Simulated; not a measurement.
**Bi: band-structure calculation**

The run: band-structure calculation of Bi (1 atom in the cell). Method and program: DFT PBE, spin-orbit coupling, plane waves, PAW.

The structure was made by a generator, so it may or may not be a known phase.

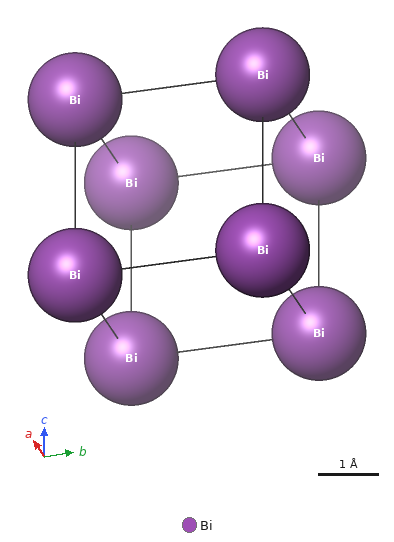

Figure 1. The structure (spheres-only view of the cell of the calculation, seen at an oblique angle). An atom can appear more than once, as a periodic image.

**The input**
```yaml
crystal:
  lattice:
    - [3.2751592256, 0.0, 0.0]
    - [0.0, 3.2751592256, 0.0]
    - [0.0, 0.0, 3.2751592256]
  atoms:
    - { symbol: Bi, position: [0.0, 0.0, 0.0] }
basis:
  ecutwfc: 420
kpoints:
  mp_grid: { grid: [16, 16, 16] }
  band_path:
    path:
      - [[0.0, 0.0, 0.0], [0.0, 0.5, 0.0], [0.5, 0.5, 0.0], [0.0, 0.0, 0.0], [0.5, 0.5, 0.5], [0.0, 0.5, 0.0]]
      - [[0.5, 0.5, 0.5], [0.5, 0.5, 0.0]]
    npoints: 10
hamiltonian:
  xc: pbe
scf:
  occupations: { method: gaussian, width: 0.1 }
output:
  forces: true
  stress: true
  eigenvalues: true
  populations: true
  dos: { projected: true, de: 0.02 }
  bader: false
  write_density: true
  write_potential: true
  elf: true
  volumetric_format: npy
magnetization:
  noncollinear: true
  spin_orbit: true
```

Machine: 1 thread of Intel Xeon @ 2.70GHz, 189 GiB of memory available, shared host.

Run as:
```bash
dft run input.yaml --threads 1 --pin off --max-ram 2560MiB --backend cpu --events-out ev --progress --plain --runs-dir out
```

**What the program printed**
```
Engine: dft, x86_64-unknown-linux-gnu
Pseudopotentials: kind: paw_fr
Pseudopotential: Bi, paw_fr, valence charge 15, recommended cutoff 420 eV (normal), Bi.paw#standard-fr
Functional definition: PBE
  parameter kappa = 0.804
  parameter beta = 0.06672455060314922
  exchange = pbe_x(kappa = kappa, mu = beta*pi^2/3)
  correlation = pbe_c(beta = beta)
non-collinear run that drives no moment, with spin-orbit: no starting moment large enough to seed its density (crystal.atoms[].spin), no starting occupations that ask for one, no magnetisation constraint and no magnetic field, so the semilocal B_xc is pinned to zero
Crystal: 1 atoms, lattice volume = 35.132 Å³
Basis set: ecut = 420 eV, 691 PW (Γ), exchange–correlation on 48×48×48 points (8 copies of the dense FFT grid, shifted against one another)
Bands: 24, of which v1, the nominal top of the filled ones, is band 15 counted from 1 (14 counted from 0)
Symmetry: 48 space group operations + 48 with time reversal
Magnetic group: BNS 221.93 (UNI 1595), of the structure as read, at distance tolerance 3.3e-5 Å
k-points: 165 of 4096
Projection manifold: j_resolved (fully-relativistic pseudo-atomic orbitals)
Non-local potential: Bi, projectors of the file, l = 0: 2, l = 1: 4, l = 2: 4, l = 3: 4
PAW form: soft (Blöchl's): semilocal exchange-correlation on the pseudo side does not see the compensation charge
PAW one-centre angular grid: Bi, 590 points (default); XC on 96 Gauss nodes
Initial density: superposition of atomic densities (chi_scale 0.1, normalization cell)
Initial wavefunctions: pseudopotential atomic-orbital guess
Functional: x = pbe(κ = 0.804, μ = 0.2195149727645171), c = pbe(β = 0.06672455060314922)
SCF iter   1: F=—  HF=-12438.378576 eV  |F-HF|=—  |Δ(HF+E_count)|=         —  Δρ=6.64e-3  dr2=1.49e-2  dr2_m=0.00e0 (ungated)  ethr=3.10e-3  |M|=0.00e0 ∫|m|=0.00e0 μB  |m|>n=0.0e0 m-floor=0.0e0 τ_xc=0.0e0  β_m=0.30  ⟨swp⟩=8.3  Hψ=11929  notcnv=0  defer=80
preconditioner: auto → none  [metal: Δε(μ)=0.018 eV  Ē_g=23.514 eV  σ=0.100 eV  W_gap=0.10  n_scr=6 (ndim 8)  ℏωp=24.3 eV  f_vac=0.000  D(μ)=0.80/eV (n_scr^D=6)  sad-step TF]
SCF iter   2: F=—  HF=-12438.379650 eV  |F-HF|=—  |Δ(HF+E_count)|=   1.07e-3  Δρ=5.38e-3  dr2=9.93e-3  dr2_m=0.00e0 (ungated)  ethr=9.94e-5  |M|=0.00e0 ∫|m|=0.00e0 μB  |m|>n=0.0e0 m-floor=0.0e0 τ_xc=0.0e0  β_m=0.52  ⟨swp⟩=1.1  Hψ=2660  notcnv=0  defer=182
SCF iter   3: F=—  HF=-12438.382854 eV  |F-HF|=—  |Δ(HF+E_count)|=   3.20e-3  Δρ=2.62e-3  dr2=2.96e-3  dr2_m=0.00e0 (ungated)  ethr=6.62e-5  |M|=0.00e0 ∫|m|=0.00e0 μB  |m|>n=0.0e0 m-floor=0.0e0 τ_xc=0.0e0  β_m=0.46  ⟨swp⟩=2.1  Hψ=2651  notcnv=0  defer=182
SCF iter   4: F=—  HF=-12438.382655 eV  |F-HF|=—  |Δ(HF+E_count)|=   1.99e-4  Δρ=1.71e-3  dr2=1.30e-3  dr2_m=0.00e0 (ungated)  ethr=1.97e-5  |M|=0.00e0 ∫|m|=0.00e0 μB  |m|>n=0.0e0 m-floor=0.0e0 τ_xc=0.0e0  β_m=0.73  ⟨swp⟩=1.0  Hψ=1637  notcnv=0  defer=182
SCF iter   5: F=—  HF=-12438.382233 eV  |F-HF|=—  |Δ(HF+E_count)|=   4.22e-4  Δρ=6.88e-4  dr2=1.85e-4  dr2_m=0.00e0 (ungated)  ethr=8.66e-6  |M|=0.00e0 ∫|m|=0.00e0 μB  |m|>n=0.0e0 m-floor=0.0e0 τ_xc=0.0e0  β_m=0.84  ⟨swp⟩=2.0  Hψ=2878  notcnv=0  defer=182
SCF iter   6: F=—  HF=-12438.382171 eV  |F-HF|=—  |Δ(HF+E_count)|=   6.19e-5  Δρ=2.58e-4  dr2=2.49e-5  dr2_m=0.00e0 (ungated)  ethr=1.23e-6  |M|=0.00e0 ∫|m|=0.00e0 μB  |m|>n=0.0e0 m-floor=0.0e0 τ_xc=0.0e0  β_m=0.92  ⟨swp⟩=2.4  Hψ=2879  notcnv=0  defer=182
SCF iter   7: F=—  HF=-12438.382153 eV  |F-HF|=—  |Δ(HF+E_count)|=   1.74e-5  Δρ=2.20e-5  dr2=1.73e-7  dr2_m=0.00e0 (ungated)  ethr=1.66e-7  |M|=0.00e0 ∫|m|=0.00e0 μB  |m|>n=0.0e0 m-floor=0.0e0 τ_xc=0.0e0  β_m=0.96  ⟨swp⟩=2.0  Hψ=2875  notcnv=0  defer=182
SCF iter   8: F=-12438.382153 eV  HF=-12438.382153 eV  |F-HF|=2.49e-10  |Δ(HF+E_count)|=   6.87e-8  Δρ=1.20e-6  dr2=2.84e-10  dr2_m=0.00e0 (ungated)  ethr=6.67e-10  |M|=0.00e0 ∫|m|=0.00e0 μB  |m|>n=0.0e0 m-floor=0.0e0 τ_xc=0.0e0  ⟨swp⟩=14.6  Hψ=15654  notcnv=0
SCF 1 converged in 8 iterations: F = -12438.382153 eV  dr2 = 2.84e-10
  greatest PAW one-centre occupation: 0.986 electrons in one spin orbital (limit 2), on the Bi atom at site 0 (counted from 0), in its partial waves of l = 2
```

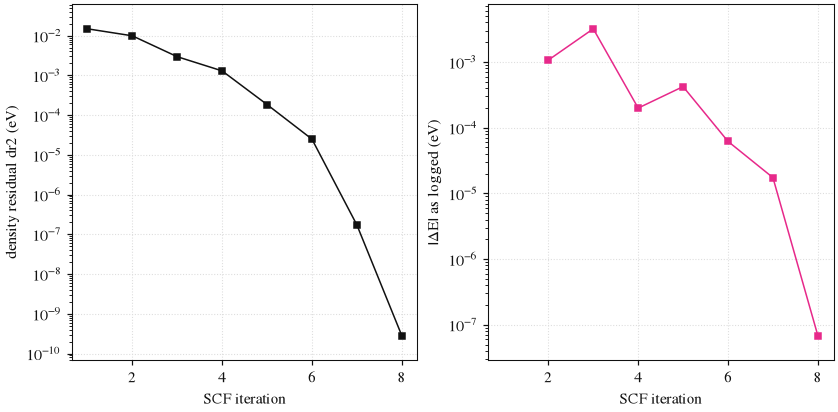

Figure 2. Convergence of the self-consistent field: density residual dr2 and size of the energy change against the SCF iteration. The residual falls at every step.

```
NSCF: frozen V_eff on 62 k-points
SCF converged after 8 iterations
Magnetization: |M| = 0.0000 μB,  M = (+0.0000, +0.0000, +0.0000) μB
Absolute magnetization: 0.0000 μB (∫|m|)
  site 0: m = (+0.0000, +0.0000, +0.0000) μB, |m| = 0.0000 μB  (R = 1.35 Å)
Free energy (F): -12438.382153 eV
Harris-Foulkes:  -12438.382153 eV  (|F-HF|=2.49e-10)
Internal energy: -12438.378182 eV  (E = F + TS)
E sigma→0 (E₀):  -12438.380167 eV
Entropy (-TS):   -0.003972 eV (-3.972 meV/atom)
Fermi energy:    9.663637 eV
--- Per-component energies (eV) ---
  E_band       = -106.456789
  E_kinetic    = 303.793077
  E_local      = -1544.674570  (includes V_loc(G=0)·N_el)
  E_nonlocal   = 560.585137
  E_hartree    = 502.893874
  E_xc         = -151.610482
  E_vxc        = -144.433030  (∫ρ·V_xc dr)
  E_paw        = -10705.980017  (= ΣΔE_a)
  E_vpaw       = -287.515424  (= ΣTr[D̂ρ^β])
  E_aug_tail   = -0.000375  (compensation charges beyond the density's cutoff)
  E_ewald      = -1403.384824
  E_smearing   = -0.003972  (= −TS)
  E_closure    = 0.000000  (closes the sum)
  Σ components = -12438.382153   (vs F -12438.382153, Δ=0.00e0)
--- Forces (eV/Å), atoms counted from 1 ---
  atom   1  Bi    -0.00000000     0.00000000     0.00000000
  max |Σ_I F_I| component: 4.94e-29 eV/Å
--- Stress (GPa, compression-positive) ---
        1.158468      -0.000000       0.000000
       -0.000000       1.158468       0.000000
        0.000000       0.000000       1.158468
  P = ⅓ Tr σ = 1.1585 GPa (11.585 kbar)
--- Band table (eV; the first three rows and the last of 165) ---
  k-point 0: bands = ["-14.5461", "-14.5461", "-14.5461", "-14.5461", "-11.6253", "-11.6253", "-11.6253", "-11.6253", "-11.4229", "-11.4229", "-3.1211", "-3.1211", "10.8295", "10.8295", "13.6025", "13.6025", "13.6025", "13.6025", "15.9916", "15.9916", "17.5518", "17.5518", "17.5518", "17.5518"]
  k-point 1: bands = ["-14.5463", "-14.5463", "-14.5437", "-14.5437", "-11.6254", "-11.6254", "-11.6207", "-11.6207", "-11.4251", "-11.4251", "-3.0739", "-3.0739", "10.6723", "10.6723", "13.0932", "13.0932", "13.6591", "13.6591", "16.2959", "16.2959", "17.5899", "17.5899", "18.0930", "18.0930"]
  k-point 2: bands = ["-14.5469", "-14.5469", "-14.5370", "-14.5370", "-11.6258", "-11.6258", "-11.6075", "-11.6075", "-11.4313", "-11.4313", "-2.9336", "-2.9336", "10.0377", "10.0377", "12.5191", "12.5191", "13.8259", "13.8259", "16.6118", "16.6118", "17.7044", "17.7044", "19.5187", "19.5187"]
  k-point 164: bands = ["-14.4848", "-14.4848", "-14.4848", "-14.4848", "-11.6164", "-11.6164", "-11.4154", "-11.4154", "-11.4154", "-11.4154", "2.3549", "2.3549", "6.7943", "6.7943", "9.0994", "9.0994", "9.0994", "9.0994", "15.0795", "15.0795", "15.0795", "15.0795", "15.2767", "15.2767"]
--- Löwdin populations: 1 site ---
  site symbol       q [e]
     0     Bi     14.9724
  spilling = 0.001838 (of n_electrons = 15.000000)
```

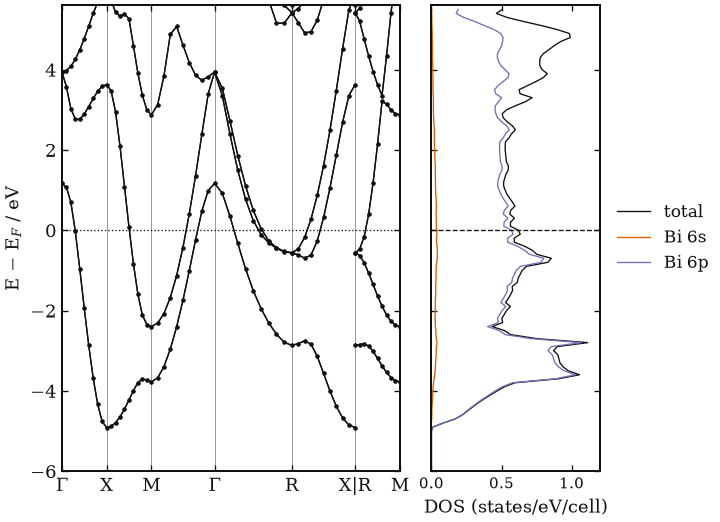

Figure 3. Band structure along Γ–X–M–Γ–R–X|R–M and density of states (projected on Löwdin-orthogonalised atomic shells), with energies from the Fermi level. Bands cross the Fermi level: a metal at this level of theory.

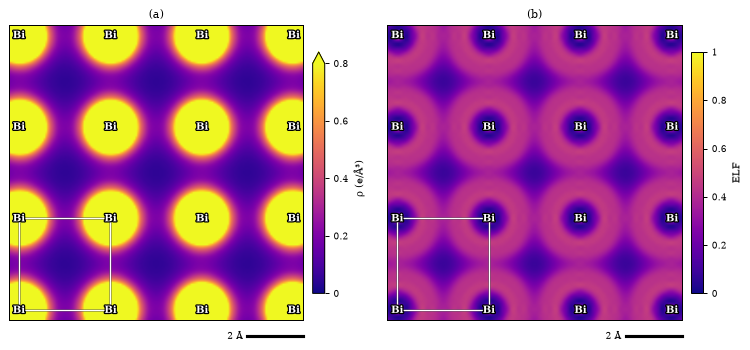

Figure 4. (a) valence electron density; (b) ELF on the (010) plane of the conventional cell. Atoms in the plane: Bi. Bi–Bi (3.28 Å): ρ at the midpoint is about 0.2 e/Å³; the ELF is about 0.40 at the midpoint, as expected for nearly free electrons, as in a simple metal. Away from the nuclei the density in this plane falls to 0.05 e/Å³ at its lowest. The strong features right at Bi lie inside the PAW spheres (semicore, d or f shells) and say nothing about bonding. Core electrons are frozen (PAW), so the fields are smoothed inside the atomic spheres.

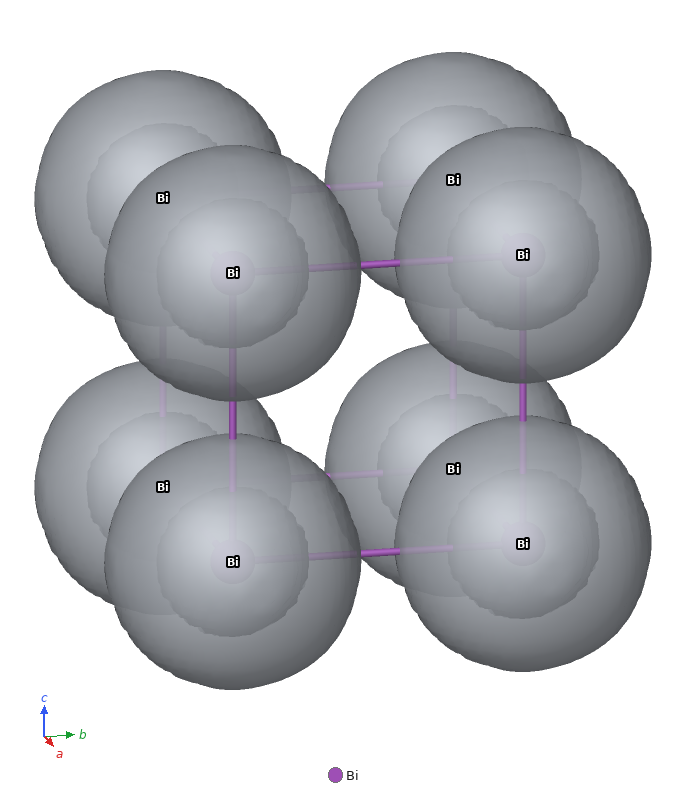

Figure 5. Isosurface of the ELF at 0.4 (grey), seen slightly off an axis. Only the valence region is drawn (cores and ρ < 0.01 e/Å³ removed). Sticks mark near contacts. The outline is the cell set on symmetry axes. Along the contacts the grid gives the following. Bi–Bi (3.28 Å): the ELF is about 0.40 at the midpoint (metallic bonding.

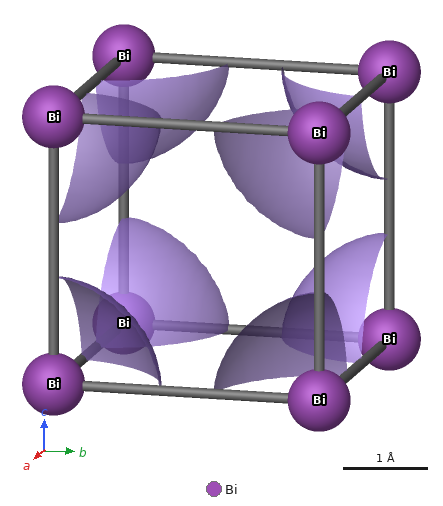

Figure 6. Isosurface of the valence electron density at 0.3 e/Å³ (purple), seen slightly off an axis. Sticks mark near contacts. The outline is the cell set on symmetry axes. At this value the density breaks into separate islands; it holds about 80 % of the electrons treated as valence (semicore included). It is pinched off along the Bi–Bi (3.28 Å) contacts. On the grid the lowest density along these lines, outside the cores, is 0.2 e/Å³ (Bi–Bi, 3.28 Å).

**Results in brief**

| quantity | value |
| --- | --- |
| outcome | converged |
| space group (tolerance 0.01 Å) | Pm-3m (221) |
| electrons treated | 15 |
| free energy | −12438.3822 eV |
| Fermi energy | 9.664 eV |
| gap on the k-point mesh | none (metallic) |
| net moment of the cell | 0.00 μB |
| integrated absolute moment | 0.00 μB |
| pressure | 1.16 GPa |
| largest force (length of the vector) | under 0.001 eV/Å |
| wall time | 49 s |
| peak memory | 0.53 GiB |
